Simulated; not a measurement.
**Scanning the volume in random zinc-blende alloy of CdSe and MgSe**

The script changes the volume step by step and solves each geometry.

Program: an electronic-structure code. Level of theory: Kohn-Sham DFT, PBE, PAW set soft_1 (large core), plane waves. Results are calculated unless marked as measured.

### Step 1. Set-up

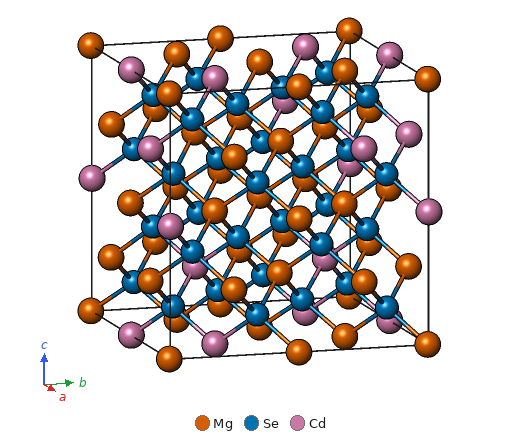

The starting structure, seen slightly off an axis (magnesium orange, selenium blue, cadmium pink). Bonds to atoms that aren't drawn are left out. Some periodic images of atoms are drawn too.

The cell holds 64 atoms: 24 Mg, 32 Se and 8 Cd. Cell: a = 11.873 Å, b = 11.873 Å, c = 11.873 Å, α = 90.0°, β = 90.0°, γ = 90.0°. Zinc-blende CdSe, 2 x 2 x 2 conventional cells, 24 of 32 Cd sites given to Mg at random (x = 0.750), lattice by Vegard's rule (a = 5.937 A); displaced by a Gaussian of 0.02 A.

### Step 2. Script and output

The script builds the cell with ASE, from fixed seeds where it draws at random, so the run can be repeated from this text alone. Only Γ is sampled; the cell is 11.8 Å or more across in its periodic directions. Occupations are fixed because a gap is expected. The PAW files are read from a folder beside the script (unnamed code's set soft_1), and the density starts from superposed atoms. Large-core PAW files are asked for; elements that have one carry fewer electrons, which cuts the cost. The atoms are relaxed first, so that the scan starts at or near a minimum at this cell. The cell is scaled with the atoms at fixed fractional positions, and a Birch–Murnaghan curve is fitted.

Contents of sweep.py:

```python
import time
import warnings
import numpy as np
from ase.build import bulk
from ase.eos import EquationOfState
from ase.units import GPa
import dft as az

warnings.simplefilter("ignore", az.DeckWarning)
u = bulk('CdSe', 'zincblende', a=5.9367, cubic=True)
atoms = u.repeat([2, 2, 2])
rng = np.random.default_rng(26)
sites = rng.permutation([a.index for a in atoms if a.symbol == 'Cd'])
new = ['Mg'] * 24
for k, e in zip(sites, new): atoms[k].symbol = e
atoms.rattle(0.02, seed=26)
atoms.wrap()
print(f"{len(atoms)} atoms ({atoms.get_chemical_formula()}), volume {atoms.get_volume():.1f} A^3")

def setup(atoms):
    return (
        az.Crystal.from_ase(atoms)
        .calculation()
        .functional("pbe")
        .pseudopotentials("paw", paw={"folder": "./paw"}, xc_functional="pbe", core="large")
        .basis(450)
        .kpoints(1, 1, 1)
        .occupations("fixed")
    )

def gap_of(report):
    e = np.concatenate(report["eigenvalues_ev"]); f = np.concatenate(report["occupations"])
    f = f / f.max()  # a half-filled level counts on both sides, so the gap is then zero
    return e[f > 0.3].max(), e[f < 0.7].min()

def relaxed(atoms):
    steps = []
    calc = setup(atoms).relax(force_tolerance=0.03, max_steps=100).forces()
    keep = lambda event: steps.append(event["data"]) if event["event"] == "relax_step" and event["data"].get("accepted", True) else None
    try:
        az.Session.from_yaml(calc.to_yaml()).plan(threads=4).execute(on_event=keep)
    except az.NonConvergedError as error:
        print("relaxation stopped at the step limit:", str(error).split(". ")[0])
    final = atoms.copy()
    final.set_cell(steps[-1].get("cell_ang", atoms.cell))
    final.positions = steps[-1]["positions_ang"]
    print(f"{len(steps)} steps, energy change {steps[-1]['lagrangian_ev'] - steps[0]['lagrangian_ev']:+.3f} eV, largest force component {steps[-1]['allowed_force_max_ev_ang']:.3f} eV/A", flush=True)
    return final

start = time.time()
start_cell = relaxed(atoms)
start_cell.set_constraint()
print(f"relaxed first, in {time.time() - start:.0f} s")

rows = []
for x in [0.96, 0.99, 1.02, 1.05, 1.08, 1.11, 1.14]:
    a = start_cell.copy()
    a.set_cell(a.cell[:] * x ** (1 / 3), scale_atoms=True)
    try:
        r = setup(a).forces().stress().band_table().run(threads=4).report
    except az.DftError as error:
        print(x, 'failed:', str(error)[:110])
        continue
    print(x, f"F = {r['free_energy_ev']:.4f} eV after {r['n_iterations']} iterations", flush=True)
    homo, lumo = gap_of(r)
    rows.append((x, r['free_energy_ev'], np.sqrt(np.mean(np.square(r['forces_ev_ang']))), max(lumo - homo, 0), np.trace(r['stress_gpa']) / 3))
low = min(e for _, e, *_ in rows)
print("      V/V0  E - Emin (meV/atom)  rms force (eV/A)  gap (eV)  P (GPa)")
for x, e, f, gap, p in rows:
    print(f"{x:10.3f} {1000 * (e - low) / len(atoms):20.2f} {f:17.3f} {gap:9.3f} {p:8.2f}")
eos = EquationOfState([x * atoms.get_volume() for x, *_ in rows], [e for _, e, *_ in rows], "birchmurnaghan")
v0, e0, b0 = eos.fit()
print(f"fit with the ions carried along unrelaxed: V0 = {v0 / len(atoms):.3f} A^3/atom ({v0 / atoms.get_volume():.3f} of the start), B0 = {b0 / GPa:.1f} GPa")
```

Run with:

```bash
python sweep.py
```

The program printed:

```text
64 atoms (Cd8Mg24Se32), volume 1673.9 A^3
4 steps, energy change -0.986 eV, largest force component 0.020 eV/A
relaxed first, in 46 s
0.96 F = -194777.3719 eV after 10 iterations
0.99 F = -194778.7408 eV after 10 iterations
1.02 F = -194779.5486 eV after 10 iterations
1.05 F = -194779.8715 eV after 10 iterations
1.08 F = -194779.7781 eV after 10 iterations
1.11 F = -194779.3263 eV after 10 iterations
1.14 F = -194778.5650 eV after 10 iterations
      V/V0  E - Emin (meV/atom)  rms force (eV/A)  gap (eV)  P (GPa)
     0.960                39.06             0.018     2.185     5.36
     0.990                17.67             0.008     2.075     3.43
     1.020                 5.04             0.006     1.971     1.76
     1.050                 0.00             0.013     1.871     0.33
     1.080                 1.46             0.019     1.775    -0.90
     1.110                 8.52             0.025     1.684    -1.96
     1.140                20.41             0.029     1.597    -2.87
fit with the ions carried along unrelaxed: V0 = 27.664 A^3/atom (1.058 of the start), B0 = 45.0 GPa
```

It took 3.4 min on 4 threads of Arm Neoverse V1, shared host; peak memory 2.5 GiB.

### Step 3. Looking at the results

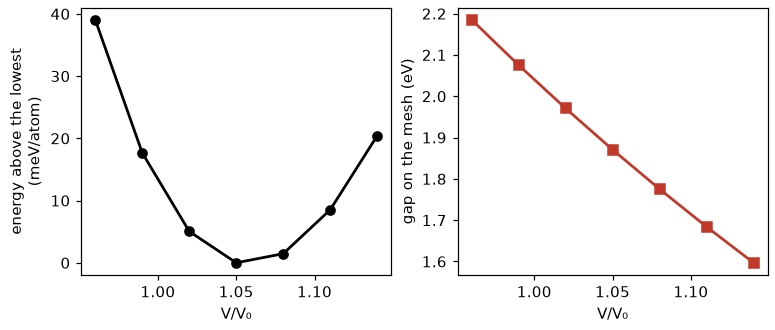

Energy and gap along the scan.

### Step 4. What came out

```yaml
lowest_point_of_the_scan: 1.05 times the starting volume
energy_range: 39.1 meV/atom
gap_along_the_scan: 1.60 to 2.19 eV
fitted_volume: 27.664 Å³/atom
fitted_bulk_modulus_ions_unrelaxed: 45.0 GPa
```

What this shows: The lowest of the points computed is at 1.05 times the starting volume; the scan spans 39.1 meV/atom. With the ions carried along unrelaxed the modulus tends to lie above the relaxed one. The gap goes from 2.19 eV at 0.96 to 1.60 eV at 1.14, so expansion at fixed fractional positions narrows it. Unless the band edges fold onto the sampled k-points, the gap at this level is narrower than the printed one, by up to an eV in wide bands, and a small gap may close. Local and semilocal functionals put gaps too low. Spin–orbit coupling is left out, and it can shift gaps where Se states form a band edge. Notices that the program raised in these runs, those on memory apart (the script silences some of them): datasets by core.

[Logs are printed without paths, hosts, clocks, repeated set-up lines and the standing remarks that a program may print on its own settings, such as how far it seeks lower states.]

[Hosts, paths, dates, database ids (printed as entryN), source tags and the programs' standing remarks are cut or masked in the printed files.]

[Scripts of this kind were picked in part by their result: those with far moves, changed bonds, near-zero gaps or large misses at database cells are mostly left out.]
